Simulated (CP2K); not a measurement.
**C2H2N (SMILES [CH2]C#N): GFN1-xTB**

Aim: the vertical electron affinity of C2H2N at GFN1-xTB, from 2 runs. 

Program for the calculation: CP2K 2026.2.

3 further runs of the same task are left out: 1 that didn't finish, 2 set aside as unsound or not needed.

### Step 1. The structure to begin with

The species is C2H2N (5 atoms), meant as a doublet with charge 0. As SMILES, `[CH2]C#N`. Geometry: relaxed at PBE0-D4/def2-TZVP.

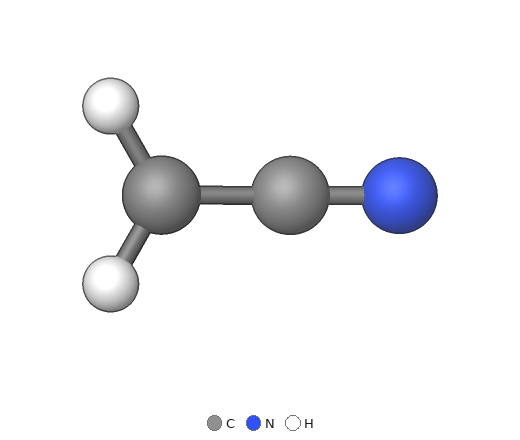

Viewed from a chosen angle; carbon grey, nitrogen blue, hydrogen white.

### Step 2. Energy and forces at GFN1-xTB

job.inp

```
&GLOBAL
  PROJECT_NAME job
  RUN_TYPE ENERGY_FORCE
  PRINT_LEVEL MEDIUM
&END GLOBAL

&FORCE_EVAL
  METHOD Quickstep
  &DFT
    CHARGE 0
    MULTIPLICITY 2
    SPIN_POLARIZED T
    ! Quickstep
    &QS
      METHOD XTB
      EPS_DEFAULT 1.0E-10
      &XTB
        GFN_TYPE 1
        CHECK_ATOMIC_CHARGES F
      &END XTB
    &END QS
    &POISSON
      PERIODIC NONE
      POISSON_SOLVER ANALYTIC
    &END POISSON
    ! SCF settings
    &SCF
      SCF_GUESS ATOMIC
      EPS_SCF 1.0E-07
      MAX_SCF 50
      &OT ON
        MINIMIZER DIIS
        PRECONDITIONER FULL_ALL
      &END OT
      &OUTER_SCF
        EPS_SCF 1.0E-07
        MAX_SCF 5
      &END OUTER_SCF
    &END SCF
    ! extra output
    &PRINT
      &MOMENTS
        PERIODIC F
        REFERENCE COM
        MAX_MOMENT 1
      &END MOMENTS
      &MO_CUBES
        NLUMO 1
        NHOMO -1
        WRITE_CUBE F
      &END MO_CUBES
      &HIRSHFELD OFF
      &END HIRSHFELD
    &END PRINT
  &END DFT
  &SUBSYS
    ! vacuum box
    &CELL
      ABC [angstrom] 10.3 10.6 9.9
      PERIODIC NONE
    &END CELL
    &COORD
      C      4.873150     5.574300     4.533250
      C      5.635150     4.708300     5.283750
      N      6.280050     3.975400     5.918950
      H      4.019950     5.205200     3.981050
      H      5.126850     6.624600     4.495050
    &END COORD
  &END SUBSYS
  ! extra output
  &PRINT
    &FORCES ON
    &END FORCES
  &END PRINT
&END FORCE_EVAL
```

Launch:

```sh
$ OMP_NUM_THREADS=1 cp2k.psmp -i job.inp > job.out 2>&1
```

The log of the run (excerpt; [...] marks lines left out):

```text
CP2K| version string:                                       CP2K version 2026.2
[...]
 GLOBAL| Method name                                                        CP2K
[...]
 GLOBAL| Run type                                                   ENERGY_FORCE
[...]
                             - Atoms:                                          5
[...]
                             - Spherical basis functions:                     16
[...]
 Number of electrons:                                                          8
[...]
     1 OT DIIS     0.15E+00    0.0     0.14690976        -8.2218188513 -8.22E+00
[...]
    14 OT DIIS     0.15E+00    0.0     0.00000008        -8.3832392219 -1.04E-11
  *** SCF run converged in    14 steps ***
[...]
 TB_DIPOLE| Moment [Debye]         -1.32573545       1.50664080      -1.30576132
 TB_DIPOLE| Derivative [a.u.]       0.00000000       0.00000000       0.00000000
[...]
 ENERGY| Total FORCE_EVAL ( QS ) energy [hartree]             -8.383239221943132
 FORCES| Atomic forces [hartree/bohr]
 FORCES|   Atom     x               y               z               |f|
 FORCES|      1  7.02335968E-03 -8.03955706E-03  6.92983141E-03   1.27273180E-02
 FORCES|      2 -8.21224059E-03  9.33410849E-03 -8.08687527E-03   1.48311843E-02
 FORCES|      3  1.57298829E-03 -1.78818200E-03  1.54835053E-03   2.84064718E-03
 FORCES|      4  1.38798672E-03  2.25749239E-03  5.41376746E-04   2.70478609E-03
 FORCES|      5 -1.77209411E-03 -1.76386181E-03 -9.32683418E-04   2.66859971E-03
 FORCES| Sum    -2.69749501E-16 -6.93889390E-18 -3.36427934E-16
 FORCES| Total atomic force                                       4.31273343E-16
[...]
```

It took 0.42 s on 1 thread of Arm Neoverse V2, shared host.

### Step 3. The singlet anion, same level

run.inp

```
&GLOBAL
  PROJECT run
  RUN_TYPE ENERGY_FORCE
  PRINT_LEVEL MEDIUM
&END GLOBAL

&FORCE_EVAL
  METHOD QUICKSTEP
  &DFT
    CHARGE -1
    &QS
      METHOD XTB
      EPS_DEFAULT 1.0E-10
      &XTB
        GFN_TYPE 1
        CHECK_ATOMIC_CHARGES F
      &END XTB
    &END QS
    &POISSON
      PERIODIC NONE
      POISSON_SOLVER ANALYTIC
    &END POISSON
    &SCF
      SCF_GUESS ATOMIC
      EPS_SCF 1.0E-07
      MAX_SCF 40
      &OT
        MINIMIZER DIIS
        PRECONDITIONER FULL_ALL
      &END OT
      &OUTER_SCF
        EPS_SCF 1.0E-07
        MAX_SCF 8
      &END OUTER_SCF
    &END SCF
    &PRINT
      &MOMENTS
        PERIODIC F
        REFERENCE COM
        MAX_MOMENT 1
      &END MOMENTS
      &MO_CUBES
        NLUMO 1
        NHOMO -1
        WRITE_CUBE F
      &END MO_CUBES
      &HIRSHFELD OFF
      &END HIRSHFELD
    &END PRINT
  &END DFT
  &SUBSYS
    &CELL
      ABC 10.3 10.6 9.9
      PERIODIC NONE
    &END CELL
    &COORD
      C      4.873150     5.574300     4.533250
      C      5.635150     4.708300     5.283750
      N      6.280050     3.975400     5.918950
      H      4.019950     5.205200     3.981050
      H      5.126850     6.624600     4.495050
    &END COORD
  &END SUBSYS
  &PRINT
    &FORCES ON
    &END FORCES
  &END PRINT
&END FORCE_EVAL
```

Launch:

```sh
$ OMP_NUM_THREADS=1 cp2k.psmp -i run.inp -o run.out
```

The log of the run (excerpt; [...] marks lines left out):

```text
CP2K| version string:                                       CP2K version 2026.2
[...]
 GLOBAL| Method name                                                        CP2K
[...]
 GLOBAL| Run type                                                   ENERGY_FORCE
[...]
                             - Atoms:                                          5
[...]
                             - Spherical basis functions:                     16
[...]
 Number of electrons:                                                         16
[...]
     1 OT DIIS     0.15E+00    0.0     0.21181860        -8.5262104832 -8.53E+00
[...]
    13 OT DIIS     0.15E+00    0.0     0.00000002        -8.6328528057 -1.97E-13
  *** SCF run converged in    13 steps ***
[...]
 TB_DIPOLE| Moment [Debye]         -0.22182173       0.25217104      -0.21854127
 TB_DIPOLE| Derivative [a.u.]       0.00000000       0.00000000       0.00000000
[...]
 ENERGY| Total FORCE_EVAL ( QS ) energy [hartree]             -8.632852805685014
 FORCES| Atomic forces [hartree/bohr]
 FORCES|   Atom     x               y               z               |f|
 FORCES|      1  9.27093549E-03 -1.05919131E-02  9.14210908E-03   1.67844281E-02
 FORCES|      2 -2.17188551E-02  2.46833527E-02 -2.13887226E-02   3.92231312E-02
 FORCES|      3  1.44343985E-02 -1.64043937E-02  1.42154972E-02   2.60679181E-02
 FORCES|      4 -2.25686808E-04  2.12562993E-03 -6.24772841E-04   2.22701105E-03
 FORCES|      5 -1.76079208E-03  1.87324185E-04 -1.34411092E-03   2.22308643E-03
 FORCES| Sum     7.91467586E-17  2.11419424E-17  1.84964891E-16
 FORCES| Total atomic force                                       2.02294839E-16
[...]
```

Wall time 0.34 s (1 thread of Arm Neoverse V2, shared host).

### Step 4. Results

Level: GFN1-xTB.

| quantity | value |
| --- | --- |
| doublet C2H2N: total energy | -8.38324 Eh |
| doublet C2H2N: dipole moment (from atomic charges alone) | 2.39 D |
| doublet C2H2N: HOMO energy (highest over α and β) | -10.97 eV |
| doublet C2H2N: dispersion energy | -2.44 kJ/mol |
| doublet C2H2N: largest force on an atom | 0.763 eV/Å |
| singlet anion: total energy | -8.63285 Eh |
| singlet anion: HOMO energy | -2.70 eV |
| singlet anion: dispersion energy | -2.44 kJ/mol |
| singlet anion: largest force on an atom | 2.017 eV/Å |
| vertical electron affinity (to the singlet anion) | 6.792 eV |

In words: At fixed nuclei the extra electron is bound by 6.79 eV (655 kJ/mol). The largest force (doublet C2H2N) is 0.76 eV/Å: the shape isn't a stationary point for this species at this level. A minimal valence basis can't be trusted even for the sign of an electron affinity. No empirical shift is applied, and without it xTB methods put this difference several eV too high. The dipole (doublet C2H2N) comes from point charges on the atoms alone, without atomic dipoles, so it is partial.
